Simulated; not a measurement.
# CsZn: geometry relaxation (part 1 of 2)

- system: CsZn (Pm-3m, 2 atoms in the cell)
- method: DFT, PBE, PAW with the program's default frozen-core files, scalar-relativistic, no spin polarisation

The structure was built on a prototype by a generator; it need not be a known phase. It belongs to a series of runs on one base structure; here: cell and atoms relaxed, PAW files. Figures and captions count atoms from 1; the log counts them from 0 in places.

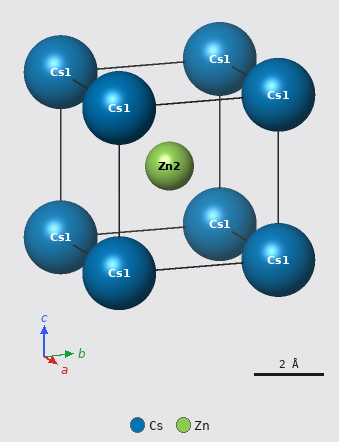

*The structure as given in the input (spheres-only view of the cell of the calculation, seen slightly off an axis; atoms are numbered from 1 in the order of the input).*

## Input file
```yaml
crystal:
  lattice:
    - [4.9662228682, 0.0, 0.0]
    - [0.0, 4.9662228682, 0.0]
    - [0.0, 0.0, 4.9662228682]
  atoms:
    - { symbol: Cs, position: [0.0, 0.0, 0.0] }
    - { symbol: Zn, position: [0.5, 0.5, 0.5] }
kpoints:
  mp_grid: { grid: [8, 8, 8] }
scf:
  occupations: { method: fermi_dirac, width: 0.05 }
hamiltonian:
  xc: pbe
  pseudopotentials: { kind: paw }
output:
  forces: true
  stress: true
relax:
  f_tol: 0.005
  max_steps: 50
  cell: {}
```

Launch command:
```bash
dft run input.yaml --threads 1 --pin off --max-ram 2048MiB --backend cpu --events-out ev --progress --plain --runs-dir out
```

## Output
```
Engine: dft, x86_64-unknown-linux-gnu
Pseudopotentials: kind: paw
Pseudopotential: Cs, paw, valence charge 9, recommended cutoff 420 eV (normal), Cs.paw
Pseudopotential: Zn, paw, valence charge 12, recommended cutoff 420 eV (normal), Zn.paw
Functional definition: PBE
  parameter kappa = 0.804
  parameter beta = 0.06672455060314922
  exchange = pbe_x(kappa = kappa, mu = beta*pi^2/3)
  correlation = pbe_c(beta = beta)
Crystal: 2 atoms, lattice volume = 122.484 Å³
Basis set: ecut = 420 eV, 2373 PW (Γ), exchange–correlation on 72×72×72 points (8 copies of the dense FFT grid, shifted against one another)
Bands: 15, of which v1, the nominal top of the filled ones, is band 11 counted from 1 (10 counted from 0)
Symmetry: 48 space group operations
Space group: Pm-3m (ITA 221), of the structure as read, at distance tolerance 5.0e-5 Å
k-points: 35 of 512
Non-local potential: Cs, projectors of the file, l = 0: 3, l = 1: 2, l = 2: 2, l = 3: 2
Non-local potential: Zn, projectors of the file, l = 0: 2, l = 1: 2, l = 2: 3, l = 3: 1
PAW form: soft (Blöchl's): semilocal exchange-correlation on the pseudo side does not see the compensation charge
PAW one-centre angular grid: Cs, 194 points (default); XC on 64 Gauss nodes
PAW one-centre angular grid: Zn, 590 points (default); XC on 64 Gauss nodes
Initial density: superposition of atomic densities (neutral atoms: chi_scale 0, normalization atom), corrected by the library's trained network
Initial wavefunctions: pseudopotential atomic-orbital guess
Functional: x = pbe(κ = 0.804, μ = 0.2195149727645171), c = pbe(β = 0.06672455060314922)
SCF iter   1: F=—  HF=-8989.247536 eV  |F-HF|=—  |Δ(HF+E_count)|=         —  Δρ=1.28e-3  dr2=1.79e-3  ethr=1.77e-3  ⟨swp⟩=7.1  Hψ=3039  notcnv=0
preconditioner: auto → Kerker (q_TF=auto, 2.034 Å⁻¹)  [metal: Δε(μ)=0.033 eV  Ē_g=9.374 eV  σ=0.050 eV  W_gap=0.16  n_scr=18 (ndim 8)  ℏωp=14.6 eV  f_vac=0.000  D(μ)=2.98/eV (n_scr^D=18)]
SCF iter   2: F=—  HF=-8989.248723 eV  |F-HF|=—  |Δ(HF+E_count)|=   1.19e-3  Δρ=7.88e-4  dr2=1.40e-3  ethr=8.54e-6  ⟨swp⟩=2.7  Hψ=1203  notcnv=0
SCF iter   3: F=—  HF=-8989.249052 eV  |F-HF|=—  |Δ(HF+E_count)|=   3.29e-4  Δρ=7.16e-4  dr2=3.34e-4  ethr=6.68e-6  ⟨swp⟩=2.0  Hψ=764  notcnv=0  defer=1
SCF iter   4: F=—  HF=-8989.248840 eV  |F-HF|=—  |Δ(HF+E_count)|=   2.12e-4  Δρ=1.76e-4  dr2=4.03e-5  ethr=1.59e-6  ⟨swp⟩=2.0  Hψ=759  notcnv=0  defer=1
SCF iter   5: F=—  HF=-8989.248875 eV  |F-HF|=—  |Δ(HF+E_count)|=   3.51e-5  Δρ=6.37e-5  dr2=2.13e-5  ethr=1.92e-7  ⟨swp⟩=2.0  Hψ=791  notcnv=0  defer=1
SCF iter   6: F=—  HF=-8989.248872 eV  |F-HF|=—  |Δ(HF+E_count)|=   3.18e-6  Δρ=3.03e-5  dr2=3.22e-6  ethr=1.01e-7  ⟨swp⟩=2.2  Hψ=655  notcnv=0  defer=1
SCF iter   7: F=—  HF=-8989.248872 eV  |F-HF|=—  |Δ(HF+E_count)|=   4.28e-7  Δρ=1.71e-5  dr2=8.43e-7  ethr=1.53e-8  ⟨swp⟩=2.0  Hψ=616  notcnv=0  defer=1
SCF iter   8: F=-8989.248871 eV  HF=-8989.248871 eV  |F-HF|=7.36e-9  |Δ(HF+E_count)|=   3.06e-7  Δρ=1.94e-6  dr2=1.18e-8  ethr=4.76e-10  ⟨swp⟩=3.0  Hψ=2135  notcnv=0
SCF 1 converged in 8 iterations: F = -8989.248871 eV  dr2 = 1.18e-8
  greatest PAW one-centre occupation: 0.985 electrons in one spin orbital (limit 2), on the Zn atom at site 1 (counted from 0), in its partial waves of l = 2
relax step   1: F+E_penalty+E_count = -8989.24887129 eV  Δ(F+E_penalty+E_count) = +0.000e0 eV  max|allowed force component| = 3.887e-29 eV/Å  Δτ_max = 0.0000 Å  P = -0.779 GPa  Ω = 122.484 Å³  (8 SCF iters, dr2 threshold 1.00e-7 eV, accepted)
Crystal: 2 atoms, lattice volume = 119.577 Å³
Basis set: ecut = 420 eV, 2325 PW (Γ), exchange–correlation on 72×72×72 points (8 copies of the dense FFT grid, shifted against one another)
Initial density: handed on by an earlier stage of this run
Initial wavefunctions: those handed on with the density
iter 1 solved again at ethr=3.37e-6 eV; its pass at ethr=3.10e-3 eV (dr2=7.08e-4 eV) is discarded
SCF iter   1: F=—  HF=-8989.263138 eV  |F-HF|=—  |Δ(HF+E_count)|=         —  Δρ=5.89e-4  dr2=7.49e-4  ethr=3.37e-6  ⟨swp⟩=2.0  Hψ=3830  notcnv=0
preconditioner: auto → Kerker (q_TF=auto, 2.042 Å⁻¹)  [metal: Δε(μ)=0.052 eV  Ē_g=9.402 eV  σ=0.050 eV  W_gap=0.25  n_scr=18 (ndim 8)  ℏωp=14.8 eV  f_vac=0.000  D(μ)=2.88/eV (n_scr^D=18)]
SCF iter   2: F=—  HF=-8989.262957 eV  |F-HF|=—  |Δ(HF+E_count)|=   1.81e-4  Δρ=2.67e-4  dr2=1.72e-4  ethr=3.37e-6  ⟨swp⟩=2.0  Hψ=740  notcnv=0
SCF iter   3: F=—  HF=-8989.262903 eV  |F-HF|=—  |Δ(HF+E_count)|=   5.41e-5  Δρ=1.67e-4  dr2=1.17e-4  ethr=8.20e-7  ⟨swp⟩=2.0  Hψ=700  notcnv=0
SCF iter   4: F=—  HF=-8989.262860 eV  |F-HF|=—  |Δ(HF+E_count)|=   4.30e-5  Δρ=6.62e-5  dr2=8.31e-6  ethr=5.59e-7  ⟨swp⟩=2.0  Hψ=761  notcnv=0
SCF iter   5: F=—  HF=-8989.262858 eV  |F-HF|=—  |Δ(HF+E_count)|=   1.18e-6  Δρ=1.66e-5  dr2=6.08e-7  ethr=3.96e-8  ⟨swp⟩=2.8  Hψ=890  notcnv=0
SCF iter   6: F=-8989.262859 eV  HF=-8989.262859 eV  |F-HF|=2.12e-8  |Δ(HF+E_count)|=   1.34e-7  Δρ=7.24e-6  dr2=1.13e-7  ethr=9.52e-10  ⟨swp⟩=4.0  Hψ=1801  notcnv=0
SCF 2 converged in 6 iterations: F = -8989.262859 eV  dr2 = 1.13e-7
relax step   2: F+E_penalty+E_count = -8989.26285854 eV  Δ(F+E_penalty+E_count) = -1.399e-2 eV  max|allowed force component| = 7.404e-30 eV/Å  Δτ_max = 0.0000 Å  P = -0.745 GPa  Ω = 119.577 Å³  energy of the carried Pulay correction = +1.535e-4 eV  (6 SCF iters, dr2 threshold 2.00e-7 eV, accepted)
Crystal: 2 atoms, lattice volume = 102.800 Å³
Basis set: ecut = 420 eV, 2007 PW (Γ), exchange–correlation on 72×72×72 points (8 copies of the dense FFT grid, shifted against one another)
iter 1 solved again at ethr=1.19e-4 eV; its pass at ethr=3.10e-3 eV (dr2=2.50e-2 eV) is discarded
SCF iter   1: F=—  HF=-8989.334502 eV  |F-HF|=—  |Δ(HF+E_count)|=         —  Δρ=4.06e-3  dr2=2.62e-2  ethr=1.19e-4  ⟨swp⟩=1.1  Hψ=3875  notcnv=0
preconditioner: auto → Kerker (q_TF=auto, 2.094 Å⁻¹)  [metal: Δε(μ)=0.097 eV  Ē_g=9.381 eV  σ=0.050 eV  W_gap=0.42  n_scr=18 (ndim 8)  ℏωp=16.0 eV  f_vac=0.000  D(μ)=2.05/eV (n_scr^D=18)]
SCF iter   2: F=—  HF=-8989.327924 eV  |F-HF|=—  |Δ(HF+E_count)|=   6.58e-3  Δρ=1.65e-3  dr2=5.10e-3  ethr=1.19e-4  ⟨swp⟩=2.0  Hψ=905  notcnv=0
SCF iter   3: F=—  HF=-8989.325986 eV  |F-HF|=—  |Δ(HF+E_count)|=   1.94e-3  Δρ=1.09e-3  dr2=3.75e-3  ethr=2.43e-5  ⟨swp⟩=2.0  Hψ=980  notcnv=0
SCF iter   4: F=—  HF=-8989.324602 eV  |F-HF|=—  |Δ(HF+E_count)|=   1.38e-3  Δρ=4.55e-4  dr2=2.80e-4  ethr=1.79e-5  ⟨swp⟩=2.0  Hψ=756  notcnv=0  defer=1
SCF iter   5: F=—  HF=-8989.324568 eV  |F-HF|=—  |Δ(HF+E_count)|=   3.43e-5  Δρ=9.47e-5  dr2=1.89e-5  ethr=1.34e-6  ⟨swp⟩=2.9  Hψ=865  notcnv=0  defer=1
SCF iter   6: F=—  HF=-8989.324568 eV  |F-HF|=—  |Δ(HF+E_count)|=   6.88e-7  Δρ=4.49e-5  dr2=3.03e-6  ethr=9.00e-8  ⟨swp⟩=2.3  Hψ=661  notcnv=0  defer=1
SCF iter   7: F=—  HF=-8989.324569 eV  |F-HF|=—  |Δ(HF+E_count)|=   1.05e-6  Δρ=1.13e-5  dr2=2.03e-7  ethr=1.44e-8  ⟨swp⟩=2.0  Hψ=857  notcnv=0  defer=1
SCF iter   8: F=-8989.324570 eV  HF=-8989.324570 eV  |F-HF|=2.42e-8  |Δ(HF+E_count)|=   1.79e-7  Δρ=3.33e-6  dr2=1.35e-8  ethr=9.52e-10  ⟨swp⟩=4.0  Hψ=1783  notcnv=0
SCF 3 converged in 8 iterations: F = -8989.324570 eV  dr2 = 1.35e-8
  greatest PAW one-centre occupation: 0.984 electrons in one spin orbital (limit 2), on the Zn atom at site 1 (counted from 0), in its partial waves of l = 2
relax step   3: F+E_penalty+E_count = -8989.32456959 eV  Δ(F+E_penalty+E_count) = -6.171e-2 eV  max|allowed force component| = 6.409e-30 eV/Å  Δτ_max = 0.0000 Å  P = -0.341 GPa  Ω = 102.800 Å³  energy of the carried Pulay correction = +1.117e-3 eV  (8 SCF iters, dr2 threshold 2.00e-7 eV, accepted)
Crystal: 2 atoms, lattice volume = 91.956 Å³
Basis set: ecut = 420 eV, 1791 PW (Γ), exchange–correlation on 72×72×72 points (8 copies of the dense FFT grid, shifted against one another)
iter 1 solved again at ethr=6.20e-5 eV; its pass at ethr=3.10e-3 eV (dr2=1.30e-2 eV) is discarded
SCF iter   1: F=—  HF=-8989.334962 eV  |F-HF|=—  |Δ(HF+E_count)|=         —  Δρ=3.38e-3  dr2=1.37e-2  ethr=6.20e-5  ⟨swp⟩=1.5  Hψ=3826  notcnv=0
preconditioner: auto → Kerker (q_TF=auto, 2.133 Å⁻¹)  [metal: Δε(μ)=0.099 eV  Ē_g=9.544 eV  σ=0.050 eV  W_gap=0.45  n_scr=18 (ndim 8)  ℏωp=16.9 eV  f_vac=0.000  D(μ)=1.93/eV (n_scr^D=6)]
SCF iter   2: F=—  HF=-8989.331501 eV  |F-HF|=—  |Δ(HF+E_count)|=   3.46e-3  Δρ=1.18e-3  dr2=2.16e-3  ethr=6.20e-5  ⟨swp⟩=2.0  Hψ=899  notcnv=0
SCF iter   3: F=—  HF=-8989.330519 eV  |F-HF|=—  |Δ(HF+E_count)|=   9.83e-4  Δρ=8.48e-4  dr2=1.72e-3  ethr=1.03e-5  ⟨swp⟩=2.0  Hψ=972  notcnv=0
SCF iter   4: F=—  HF=-8989.329897 eV  |F-HF|=—  |Δ(HF+E_count)|=   6.22e-4  Δρ=3.66e-4  dr2=1.33e-4  ethr=8.20e-6  ⟨swp⟩=2.0  Hψ=754  notcnv=0  defer=2
SCF iter   5: F=—  HF=-8989.329893 eV  |F-HF|=—  |Δ(HF+E_count)|=   3.45e-6  Δρ=6.62e-5  dr2=8.86e-6  ethr=6.32e-7  ⟨swp⟩=2.7  Hψ=799  notcnv=0  defer=2
SCF iter   6: F=—  HF=-8989.329893 eV  |F-HF|=—  |Δ(HF+E_count)|=   1.64e-7  Δρ=2.84e-5  dr2=1.11e-6  ethr=4.22e-8  ⟨swp⟩=2.0  Hψ=592  notcnv=0  defer=2
SCF iter   7: F=-8989.329894 eV  HF=-8989.329894 eV  |F-HF|=5.62e-8  |Δ(HF+E_count)|=   3.50e-7  Δρ=8.28e-6  dr2=8.80e-8  ethr=9.52e-10  ⟨swp⟩=4.5  Hψ=1823  notcnv=0
SCF 4 converged in 7 iterations: F = -8989.329894 eV  dr2 = 8.80e-8
relax step   4: F+E_penalty+E_count = -8989.32989368 eV  Δ(F+E_penalty+E_count) = -5.324e-3 eV  max|allowed force component| = 5.325e-30 eV/Å  Δτ_max = 0.0000 Å  P = +0.270 GPa  Ω = 91.956 Å³  energy of the carried Pulay correction = +1.820e-3 eV  (7 SCF iters, dr2 threshold 2.00e-7 eV, accepted)
Crystal: 2 atoms, lattice volume = 96.453 Å³
Basis set: ecut = 420 eV, 1863 PW (Γ), exchange–correlation on 72×72×72 points (8 copies of the dense FFT grid, shifted against one another)
iter 1 solved again at ethr=1.29e-5 eV; its pass at ethr=3.10e-3 eV (dr2=2.70e-3 eV) is discarded
SCF iter   1: F=—  HF=-8989.333751 eV  |F-HF|=—  |Δ(HF+E_count)|=         —  Δρ=1.48e-3  dr2=2.76e-3  ethr=1.29e-5  ⟨swp⟩=2.0  Hψ=3838  notcnv=0
preconditioner: auto → Kerker (q_TF=auto, 2.116 Å⁻¹)  [metal: Δε(μ)=0.071 eV  Ē_g=9.687 eV  σ=0.050 eV  W_gap=0.34  n_scr=18 (ndim 8)  ℏωp=16.5 eV  f_vac=0.000  D(μ)=1.95/eV (n_scr^D=6)]
SCF iter   2: F=—  HF=-8989.333066 eV  |F-HF|=—  |Δ(HF+E_count)|=   6.85e-4  Δρ=5.07e-4  dr2=4.45e-4  ethr=1.29e-5  ⟨swp⟩=2.0  Hψ=733  notcnv=0
SCF iter   3: F=—  HF=-8989.332873 eV  |F-HF|=—  |Δ(HF+E_count)|=   1.93e-4  Δρ=3.74e-4  dr2=3.45e-4  ethr=2.12e-6  ⟨swp⟩=2.0  Hψ=700  notcnv=0
SCF iter   4: F=—  HF=-8989.332753 eV  |F-HF|=—  |Δ(HF+E_count)|=   1.20e-4  Δρ=1.60e-4  dr2=2.59e-5  ethr=1.64e-6  ⟨swp⟩=2.0  Hψ=756  notcnv=0
SCF iter   5: F=—  HF=-8989.332751 eV  |F-HF|=—  |Δ(HF+E_count)|=   1.94e-6  Δρ=3.16e-5  dr2=2.17e-6  ethr=1.23e-7  ⟨swp⟩=2.4  Hψ=769  notcnv=0
SCF iter   6: F=—  HF=-8989.332751 eV  |F-HF|=—  |Δ(HF+E_count)|=   1.37e-7  Δρ=1.19e-5  dr2=2.35e-7  ethr=1.03e-8  ⟨swp⟩=2.1  Hψ=599  notcnv=0
SCF iter   7: F=-8989.332751 eV  HF=-8989.332751 eV  |F-HF|=1.16e-8  |Δ(HF+E_count)|=   7.31e-8  Δρ=3.76e-6  dr2=2.15e-8  ethr=8.68e-10  ⟨swp⟩=4.0  Hψ=1798  notcnv=0
SCF 5 converged in 7 iterations: F = -8989.332751 eV  dr2 = 2.15e-8
```

The run behind this (2 atoms in its input) took 7.7 s on one thread of AMD EPYC 9R45 (Zen 5), with a peak memory of 0.47 GiB. The host was shared, and the program was a development build.
